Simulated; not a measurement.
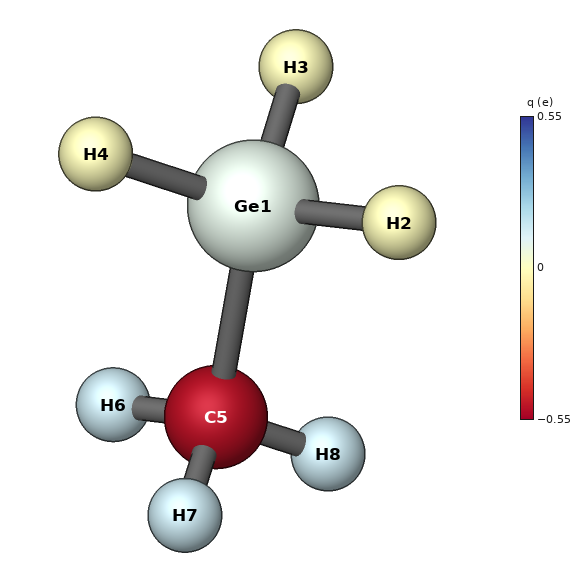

Atoms are coloured by their Mulliken charges. Computed geometry: PBE0-D4/def2-TZVP optimisation. Properties computed with RKS PBE0-D4/def2-TZVP.

**Which atom carries the highest charge (most positive or least negative)?**

H6, H7, H8 (0.15 e).

**And the lowest?**

C5 (−0.50 e).

List the Mulliken charges.

| atom | value (e) |
| --- | --- |
| Ge1 | 0.09 |
| H2 | −0.01 |
| H3 | −0.01 |
| H4 | −0.01 |
| C5 | −0.50 |
| H6 | 0.15 |
| H7 | 0.15 |
| H8 | 0.15 |

Mulliken values depend strongly on the basis set and can even reverse the polarity of a bond.

Time and hardware: the PBE0-D4/def2-TZVP vibrational analysis behind this (8 atoms in its input) needed 92 s of wall time on 4 threads of Intel Xeon at 2.5 GHz. The host was shared, so the time is rough. The program was a development build.
